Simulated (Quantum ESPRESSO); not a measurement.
# Collinear magnetic orders of NiS with Quantum ESPRESSO

A self-consistent run ends on one state, which hangs on the start. Several orders of NiS are started in Quantum ESPRESSO and their energies compared.

Main program and level: Quantum ESPRESSO 7.5; PBEsol with U = 6 eV on Ni d (ortho-atomic projectors); plane waves with GBRV 1.5 PBEsol potentials, no spin-orbit coupling.

The database entry behind the starting cell differs from later determinations by our own check (about 0.4 % short), so it need not match the best structure at ambient conditions.

## 1. The starting structure

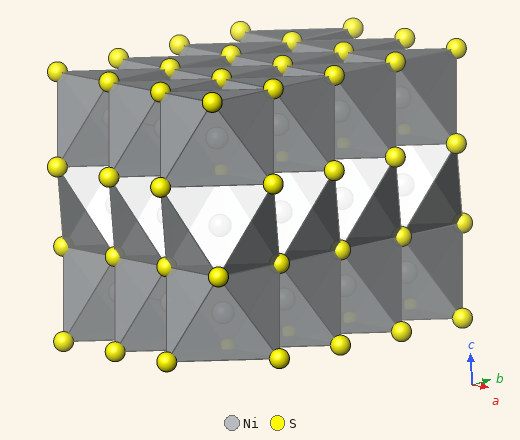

Start, viewed from a free direction; nickel light grey, sulfur yellow. 2×3×1 cells are drawn. Some periodic images of atoms are drawn too.

The cell comes from the Crystallography Open Database.

## 2. Run 1 (ferro ++)

The signs are those of the starting moments on the seeded atoms, the atoms that are given a moment.

The input, pw.in:

```
&CONTROL
  calculation = 'scf'
  prefix = 'pwscf'
  outdir = './tmp'
  pseudo_dir = './pseudo'
  disk_io = 'nowf'
/
&SYSTEM
  ibrav = 0
  celldm(1) = 8
  nat = 4
  ntyp = 2
  ecutwfc = 40
  ecutrho = 280
  nbnd = 35
  occupations = 'smearing'
  smearing = 'fd'
  degauss = 0.00367493
  nspin = 2
  starting_magnetization(1) = 0.1111
  starting_magnetization(2) = 0
/
&ELECTRONS
  conv_thr = 8d-09
  electron_maxstep = 150
  mixing_beta = 0.3
/
ATOMIC_SPECIES
Ni     58.6934 ni_pbesol_v1.4.uspp.F.UPF
S      32.0600 s_pbesol_v1.4.uspp.F.UPF
CELL_PARAMETERS alat
   0.8090389971054    0.0000000000000    0.0000000000000
  -0.4045194985527    0.7006483241546    0.0000000000000
   0.0000000000000    0.0000000000000    1.2613921881877
ATOMIC_POSITIONS crystal
Ni      0.0000000000    0.0000000000    0.0000000000
Ni      0.0000000000    0.0000000000    0.5000000000
S       0.3333333333    0.6666666667    0.2500000000
S       0.6666666667    0.3333333333    0.7500000000
K_POINTS automatic
6 6 6 0 0 0
HUBBARD {ortho-atomic}
U Ni-3d 6.0000
```

Run with:

```bash
$ OMP_NUM_THREADS=1 mpirun -n 4 pw.x -nk 4 -in pw.in > pw.out
```

Log:

```text
Program PWSCF v.7.5 starts

     Message from routine setup:
     using ibrav=0 with symmetry is DISCOURAGED, use correct ibrav instead

     K-points division:     npool     =       4
     Subspace diagonalization in iterative solution of the eigenvalue problem:

     G-vector sticks info
     --------------------
     sticks:   dense  smooth     PW     G-vecs:    dense   smooth      PW
     Sum         805     463    151                28913    12431    2189

     Using Slab Decomposition

     bravais-lattice index     =            0
     lattice parameter (alat)  =       8.0000  a.u.
     unit-cell volume          =     366.0915 (a.u.)^3
     number of atoms/cell      =            4
     number of atomic types    =            2
     number of electrons       =        48.00
     number of Kohn-Sham states=           35
     kinetic-energy cutoff     =      40.0000  Ry
     charge density cutoff     =     280.0000  Ry
     scf convergence threshold =      8.0E-09
     mixing beta               =       0.3000
     number of iterations used =            8  plain     mixing
     Exchange-correlation= SLA  PW   PSX  PSC
                           (   1   4  10   8   0   0   0)
     Hubbard projectors: ortho-atomic
     Hubbard parameters of DFT+U (Dudarev formulation) in eV:
     U(Ni-3d) =  6.0000

     Internal variables: lda_plus_u =T, lda_plus_u_kind = 0

     Internal variables: orbital_resolved =F, hub_pot_fix =F, apply_U = F

     celldm(1)=   8.000000  celldm(2)=   0.000000  celldm(3)=   0.000000
     celldm(4)=   0.000000  celldm(5)=   0.000000  celldm(6)=   0.000000

     crystal axes: (cart. coord. in units of alat)
               a(1) = (   0.809039   0.000000   0.000000 )
               a(2) = (  -0.404519   0.700648   0.000000 )
               a(3) = (   0.000000   0.000000   1.261392 )

     reciprocal axes: (cart. coord. in units 2 pi/alat)
               b(1) = (  1.236034  0.713625 -0.000000 )
               b(2) = (  0.000000  1.427250  0.000000 )
               b(3) = (  0.000000 -0.000000  0.792775 )

     PseudoPot. # 1 for Ni read from file:
     ni_pbesol_v1.4.uspp.F.UPF
     Pseudo is Ultrasoft + core correction, Zval = 18.0
     Generated by new atomic code, or converted to UPF format
     Using radial grid of  865 points,  6 beta functions with:
                l(1) =   0
                l(2) =   0
                l(3) =   1
                l(4) =   1
                l(5) =   2
                l(6) =   2
     Q(r) pseudized with 10 coefficients,  rinner =    0.980   0.980   0.980
                                                       0.980   0.980

     PseudoPot. # 2 for S  read from file:
     s_pbesol_v1.4.uspp.F.UPF
     Pseudo is Ultrasoft + core correction, Zval =  6.0
     Generated by new atomic code, or converted to UPF format
     Using radial grid of  907 points,  6 beta functions with:
                l(1) =   0
                l(2) =   0
                l(3) =   1
                l(4) =   1
                l(5) =   2
                l(6) =   2
     Q(r) pseudized with  8 coefficients,  rinner =    1.300   1.300   1.300
                                                       1.300   1.300

     atomic species   valence    mass     pseudopotential
     Ni               18.00    58.69340     Ni( 1.00)
     S                 6.00    32.06000     S ( 1.00)

     Starting magnetic structure
     atomic species   magnetization
     Ni              0.111
     S               0.000

     24 Sym. Ops., with inversion, found (12 have fractional translation)

   Cartesian axes

     site n.     atom                  positions (alat units)
         1        Ni     tau(   1) = (   0.0000000   0.0000000   0.0000000  )
         2        Ni     tau(   2) = (   0.0000000   0.0000000   0.6306961  )
         3        S      tau(   3) = (  -0.0000000   0.4670989   0.3153480  )
         4        S      tau(   4) = (   0.4045195   0.2335494   0.9460441  )

     number of k points=    28  Fermi-Dirac smearing, width (Ry)=  0.0037
                       cart. coord. in units 2pi/alat
        k(    1) = (   0.0000000   0.0000000   0.0000000), wk =   0.0046296
        k(    2) = (   0.0000000   0.0000000   0.1321291), wk =   0.0092593
        k(    3) = (   0.0000000   0.0000000   0.2642583), wk =   0.0092593
        k(    4) = (   0.0000000   0.0000000  -0.3963874), wk =   0.0046296
        k(    5) = (   0.0000000   0.2378749   0.0000000), wk =   0.0277778
        [... 23 further k-points ...]

     Dense  grid:    28913 G-vectors     FFT dimensions: (  36,  36,  54)

     Smooth grid:    12431 G-vectors     FFT dimensions: (  27,  27,  48)

     Check: negative core charge=   -0.000010
     Generating pointlists ...
     new r_m :   0.2325 (alat units)  1.8598 (a.u.) for type    1
     new r_m :   0.2325 (alat units)  1.8598 (a.u.) for type    2

     Initial potential from superposition of free atoms

     starting charge      43.9999, renormalised to      48.0000

     STARTING HUBBARD OCCUPATIONS:

     =================== HUBBARD OCCUPATIONS ===================
     ------------------------ ATOM    1 ------------------------
     Tr[ns(  1)] (up, down, total) =   5.00000  3.00000  8.00000
     Atomic magnetic moment for atom   1 =   2.00000
     [... lines left out ...]
     ------------------------ ATOM    2 ------------------------
     Tr[ns(  2)] (up, down, total) =   5.00000  3.00000  8.00000
     Atomic magnetic moment for atom   2 =   2.00000
     [... lines left out ...]
     Number of occupied Hubbard levels =   16.0000

     Atomic wfc used for Hubbard projectors are orthogonalized

     Starting wfcs are   34 randomized atomic wfcs +    1 random wfcs

     Self-consistent Calculation

     iteration #  1     ecut=    40.00 Ry     beta= 0.30
     Davidson diagonalization with overlap
     ethr =  1.00E-02,  avg # of iterations =  6.1

     =================== HUBBARD OCCUPATIONS ===================
     ------------------------ ATOM    1 ------------------------
     Tr[ns(  1)] (up, down, total) =   1.36152  0.58654  1.94806
     Atomic magnetic moment for atom   1 =   0.77497
     [... lines left out ...]
     ------------------------ ATOM    2 ------------------------
     Tr[ns(  2)] (up, down, total) =   1.36152  0.58654  1.94806
     Atomic magnetic moment for atom   2 =   0.77497
     [... lines left out ...]
     Number of occupied Hubbard levels =    3.8961

     total energy              =    -705.54778839 Ry
     estimated scf accuracy    <      90.55399877 Ry

     total magnetization       =     1.57 Bohr mag/cell
     absolute magnetization    =     1.80 Bohr mag/cell

     iteration #  2     ecut=    40.00 Ry     beta= 0.30
     Davidson diagonalization with overlap
     ethr =  1.00E-02,  avg # of iterations =  3.0

     total energy              =    -731.62730127 Ry
     estimated scf accuracy    <      33.23007924 Ry

     total magnetization       =     0.20 Bohr mag/cell
     absolute magnetization    =     0.22 Bohr mag/cell

     iteration #  3     ecut=    40.00 Ry     beta= 0.30
     Davidson diagonalization with overlap
     ethr =  1.00E-02,  avg # of iterations =  2.0

     total energy              =    -732.56037054 Ry
     estimated scf accuracy    <       7.22290627 Ry

     total magnetization       =     0.61 Bohr mag/cell
     absolute magnetization    =     0.61 Bohr mag/cell

     [... further iterations left out ...]

     iteration # 31     ecut=    40.00 Ry     beta= 0.30
     Davidson diagonalization with overlap
     ethr =  3.54E-09,  avg # of iterations =  1.8

     total energy              =    -733.90511268 Ry
     estimated scf accuracy    <       0.00000051 Ry

     total magnetization       =     3.80 Bohr mag/cell
     absolute magnetization    =     3.81 Bohr mag/cell

     iteration # 32     ecut=    40.00 Ry     beta= 0.30
     Davidson diagonalization with overlap
     ethr =  1.06E-09,  avg # of iterations =  2.0

     total energy              =    -733.90511296 Ry
     estimated scf accuracy    <       0.00000019 Ry

     total magnetization       =     3.80 Bohr mag/cell
     absolute magnetization    =     3.81 Bohr mag/cell

     iteration # 33     ecut=    40.00 Ry     beta= 0.30
     Davidson diagonalization with overlap
     ethr =  4.00E-10,  avg # of iterations =  2.0

     total energy              =    -733.90511306 Ry
     estimated scf accuracy    <          8.2E-09 Ry

     total magnetization       =     3.80 Bohr mag/cell
     absolute magnetization    =     3.81 Bohr mag/cell

     iteration # 34     ecut=    40.00 Ry     beta= 0.30
     Davidson diagonalization with overlap
     ethr =  1.71E-11,  avg # of iterations =  2.9

     Magnetic moment per site  (integrated on atomic sphere of radius R)
     atom   1 (R=0.232)  charge= 16.3305  magn=  1.5111
     atom   2 (R=0.232)  charge= 16.3305  magn=  1.5111
     atom   3 (R=0.232)  charge=  4.1311  magn=  0.2693
     atom   4 (R=0.232)  charge=  4.1311  magn=  0.2693

     End of self-consistent calculation

     =================== HUBBARD OCCUPATIONS ===================
     ------------------------ ATOM    1 ------------------------
     Tr[ns(  1)] (up, down, total) =   4.93687  3.46347  8.40034
     Atomic magnetic moment for atom   1 =   1.47340
     [... lines left out ...]
     ------------------------ ATOM    2 ------------------------
     Tr[ns(  2)] (up, down, total) =   4.93687  3.46347  8.40034
     Atomic magnetic moment for atom   2 =   1.47340
     [... lines left out ...]
     Number of occupied Hubbard levels =   16.8007

     [... lines left out ...]
     the Fermi energy is    12.7942 ev

!    total energy              =    -733.90511307 Ry
     estimated scf accuracy    <          3.2E-09 Ry
     smearing contrib. (-TS)   =      -0.00087367 Ry
     internal energy E=F+TS    =    -733.90423941 Ry

     The total energy is F=E-TS. E is the sum of the following terms:
     one-electron contribution =    -516.78479523 Ry
     hartree contribution      =     282.47264620 Ry
     xc contribution           =     -87.41988492 Ry
     ewald contribution        =    -412.40287979 Ry
     Hubbard energy            =       0.23067433 Ry

     total magnetization       =     3.80 Bohr mag/cell
     absolute magnetization    =     3.81 Bohr mag/cell

     convergence has been achieved in  34 iterations

=------------------------------------------------------------------------------=
   JOB DONE.
=------------------------------------------------------------------------------=
```

The job ended after 47 s (4 MPI ranks of Arm Neoverse V2, shared host; peak memory 0.41 GiB; 3.2 min of CPU time).

Spin moment in the atom's sphere by atom:

| atom | spin moment in the atom's sphere (μB) |
| --- | --- |
| Ni1 | 1.51 |
| Ni2 | 1.51 |
| S3 | 0.27 |
| S4 | 0.27 |

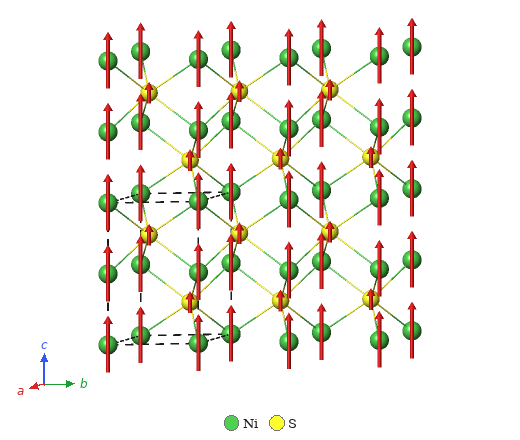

Spin moment in the atom's sphere as arrows, the longest 1.51 μB. Up and down stand for the sign. Arrows give size and sign along the axis of quantisation, drawn up and down the page. Each arrow also spans its atom, so small moments look longer than they are. Bonds to atoms that aren't drawn are left out. 1×3×2 cells are drawn. Some periodic images of atoms are drawn too.

Numbers from this step:

- smearing term TS: 0.01189 eV
- magnetization: 3.798 μB
- absolute magnetization: 3.812 μB
- final state: ferromagnetic

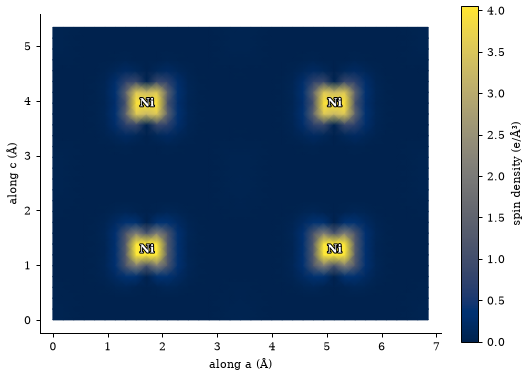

Spin density in the ac plane at fractional y = 0.000, with atoms of Ni within 0.2 Å of it. The map starts off the cell's origin, so that atoms lie inside it.

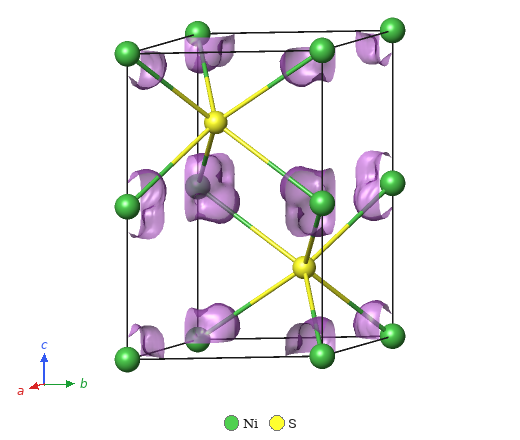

Surface of spin density = 0.19 e/Å³, which holds about 70 % of the integral of its size. Bonds to atoms that aren't drawn are left out.

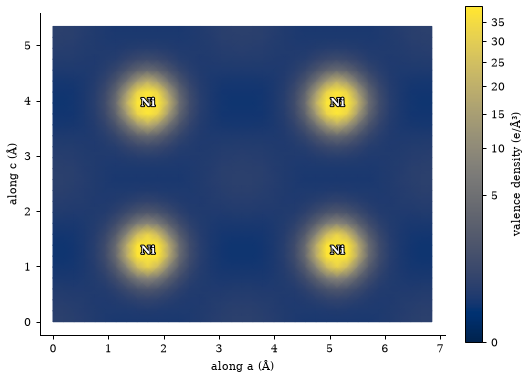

Valence density in the ac plane at fractional y = 0.000, with atoms of Ni within 0.2 Å of it. It is the smooth field of the valence electrons, not physical close to the nuclei. The map starts off the cell's origin, so that atoms lie inside it. The colour scale is stretched toward low values.

(Continued in part 2 of 2.)

[Logs and program files are shortened in this print: banners, set-up blocks, solver, clock and traceback lines can be left out without a mark of their own.]

[Logs are printed without paths, hosts, clocks, repeated set-up lines and the standing remarks that a program may print on its own settings, such as how far it seeks lower states.]

[Hosts, paths, dates, database ids (printed as entryN), source tags and the programs' standing remarks are cut or masked in the printed files.]

[Where a cell is said to come from a database of computed structures, the database is the Materials Project.]
